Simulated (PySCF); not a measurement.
**NMR shielding calculation, with input and output: C$_{4}$H$_{7}$FO$_{2}$S**

System: C$_{4}$H$_{7}$FO$_{2}$S, SMILES COC(=S)[C@H](F)OC.
Method: GIAO B97-2/pcSseg-1 NMR shielding, non-relativistic, IEF-PCM acetone (PySCF 2.14.0).

The geometry comes from this level: GFN2-xTB. Figures and captions count atoms from 1; the log counts them from 0 in places.

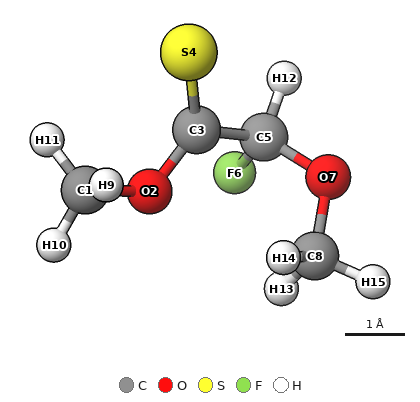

Figure 1. The structure as given in the input (ball-and-stick view, seen at a tilt; atoms are numbered from 1 in the order of the input). Bond lengths as drawn: C–C 1.53 Å, C–F 1.38 Å, C–H 1.09 to 1.10 Å, C–O 1.32 to 1.42 Å and C–S 1.62 Å.

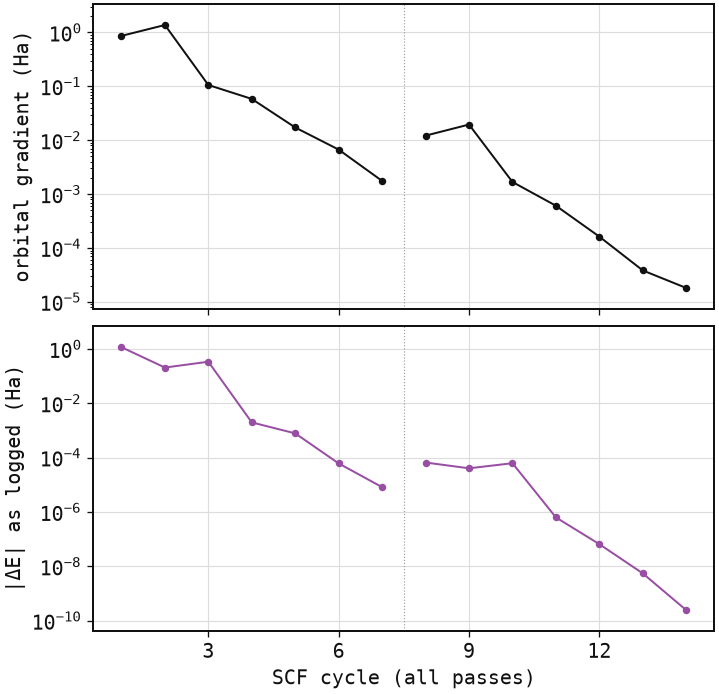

Figure 2. Convergence of the self-consistent field: orbital gradient and size of the energy change against the SCF cycle. The dotted line marks the change from a coarse to the final integration grid. The first 7 cycles use a coarse grid, the final grid takes over at cycle 8, and the field converges after 14 cycles in all.

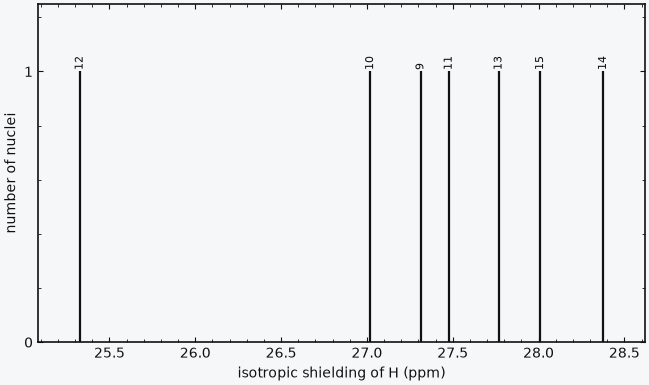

Figure 3. Isotropic shieldings of the hydrogen nuclei in this fixed geometry, labelled by atom number; shielding grows to the right, so chemical shift grows to the left. The least shielded is H12 (25.3 ppm), the most shielded H14 (28.4 ppm).

The input and output of the run follow.

## Input file
```
{"job": {"xc": "B97-2", "basis": "pcSseg-1", "solvent": "acetone", "kind": "nmr", "pop": false}, "charge": 0, "multiplicity": 1}
C      2.181357     0.760499    -0.488712
O      1.054795    -0.063646    -0.253688
C      0.368155     0.131566     0.853247
S      0.674482     1.275289     1.965262
C     -0.820404    -0.812559     1.012366
F     -0.437971    -2.068443     0.571852
O     -1.958274    -0.410365     0.370653
C     -1.850509    -0.231643    -1.036308
H      1.879534     1.809251    -0.549559
H      2.610032     0.427009    -1.430234
H      2.903850     0.654205     0.324009
H     -1.073249    -0.908405     2.076262
H     -1.376729    -1.096958    -1.504360
H     -1.287012     0.673515    -1.279787
H     -2.872470    -0.131326    -1.393357
```

The first line tells a small driver script what to run in PySCF; the rest is the geometry in Å.

Launch command:
```bash
OMP_NUM_THREADS=1 python <driver script> task.json out
```

## The program's output
```
coarse grid: 13568 points
cycle   1  E = -804.7183855578  dE =  1.158e+00  |g| = 8.647e-01  |ddm| = 3.439e+00
cycle   2  E = -804.5123825239  dE =  2.060e-01  |g| = 1.376e+00  |ddm| = 1.419e+00
cycle   3  E = -804.8501082066  dE = -3.377e-01  |g| = 1.060e-01  |ddm| = 9.482e-01
cycle   4  E = -804.8520807534  dE = -1.973e-03  |g| = 5.851e-02  |ddm| = 1.428e-01
cycle   5  E = -804.8528603182  dE = -7.796e-04  |g| = 1.727e-02  |ddm| = 6.270e-02
cycle   6  E = -804.8529213741  dE = -6.106e-05  |g| = 6.709e-03  |ddm| = 2.094e-02
cycle   7  E = -804.8529295440  dE = -8.170e-06  |g| = 1.760e-03  |ddm| = 5.336e-03
final grid: 128208 points
cycle   8  E = -804.9250880549  dE = -6.591e-05  |g| = 1.218e-02  |ddm| = 3.526e-02
cycle   9  E = -804.9250476593  dE =  4.040e-05  |g| = 1.958e-02  |ddm| = 1.784e-02
cycle  10  E = -804.9251098336  dE = -6.217e-05  |g| = 1.683e-03  |ddm| = 1.253e-02
cycle  11  E = -804.9251104641  dE = -6.304e-07  |g| = 6.105e-04  |ddm| = 2.023e-03
cycle  12  E = -804.9251105293  dE = -6.526e-08  |g| = 1.629e-04  |ddm| = 5.146e-04
cycle  13  E = -804.9251105348  dE = -5.481e-09  |g| = 3.843e-05  |ddm| = 1.545e-04
cycle  14  E = -804.9251105350  dE = -2.433e-10  |g| = 1.817e-05  |ddm| = 3.835e-05
converged SCF energy = -804.9251105350

GIAO shielding tensors (ppm)
atom      isotropic    diamagn.    paramagn.     s11        s22        s33       span
  0 C      125.040     244.089    -119.049     95.461    111.219    168.440     72.978
  1 O       50.062     402.008    -351.945   -230.179     87.319    293.047    523.226
  2 C      -35.778     257.816    -293.594   -198.844     10.156     81.355    280.199
  3 S       84.123    1059.202    -975.079   -433.947    -17.425    703.742   1137.689
  4 C       73.080     240.515    -167.435     54.110     71.237     93.892     39.783
  5 F      341.868     476.561    -134.692    270.970    365.888    388.748    117.778
  6 O      258.558     393.914    -135.355    182.617    295.588    297.470    114.852
  7 C      132.692     247.652    -114.960    102.766    114.930    180.381     77.615
  8 H       27.312      28.789      -1.477     23.816     25.136     32.985      9.168
  9 H       27.019      28.165      -1.145     23.193     25.991     31.875      8.682
 10 H       27.477      28.073      -0.596     23.771     25.253     33.408      9.637
 11 H       25.327      28.246      -2.919     22.093     25.212     28.677      6.584
 12 H       27.768      30.587      -2.818     24.387     25.872     33.044      8.657
 13 H       28.376      31.469      -3.093     24.117     28.028     32.983      8.865
 14 H       28.010      28.130      -0.121     23.651     26.136     34.242     10.591
```

## Key numbers

```tsv
quantity	value
outcome	converged
total energy	−804.925111 hartree
HOMO	−6.83 eV
LUMO	−1.91 eV
dipole moment	3.76 D
isotropic shielding, C	−35.8 to 132.7 ppm
isotropic shielding, O	50.1 to 258.6 ppm
isotropic shielding, S	84.1 ppm
isotropic shielding, F	341.9 ppm
isotropic shielding, H	25.3 to 28.4 ppm
hardware	1 CPU thread, shared host
wall time	22 s
peak memory	0.92 GiB
```

Hardware used: one thread of Arm Neoverse V1. The machine was shared with other jobs.
